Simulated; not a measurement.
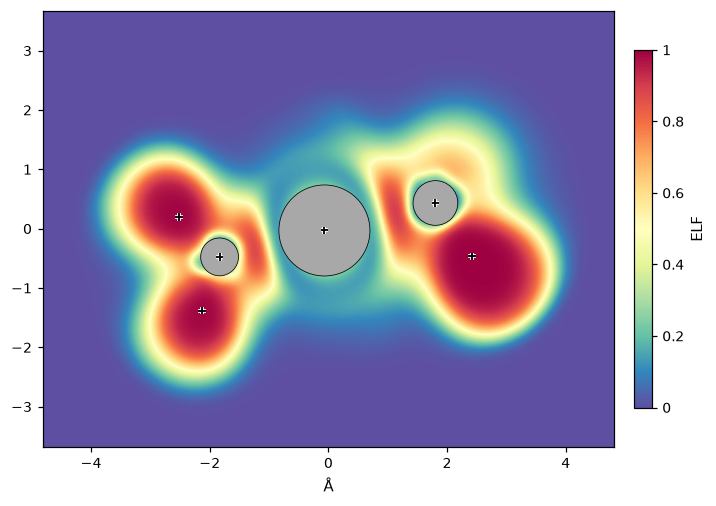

The ELF on a plane through atoms (crosses mark nuclei in the plane; grey discs cover the cores).

Method: RKS PBE0-D4/def2-TZVPP.

Candidates:
A. CH5NZn···CH4
B. CH5ClGaN
C. AsH6NSi···CH4

**Which candidate gave the map?**

Candidate A: CH5NZn···CH4 on the plane of atoms Zn1, C3 and H9, which holds Zn, C, N and H. Zn–N (1.83 Å): the ELF peaks at about 0.85 in the valence shell of N, 0.6 Å from its nucleus, and is about 0.30 at the midpoint. C–Zn (1.93 Å): the ELF peaks at about 0.90 in the valence shell of C, 0.7 Å from its nucleus, and is about 0.45 at the midpoint.

Timing: 3 timed runs behind this (PBE0-D4/def2-TZVPP; inputs of 9 to 14 atoms) needed 2.3 to 4.2 s of wall time each, on 4 to 8 threads of Arm Neoverse N1 or Arm Neoverse V1. The hosts were shared, and the program was a development build.
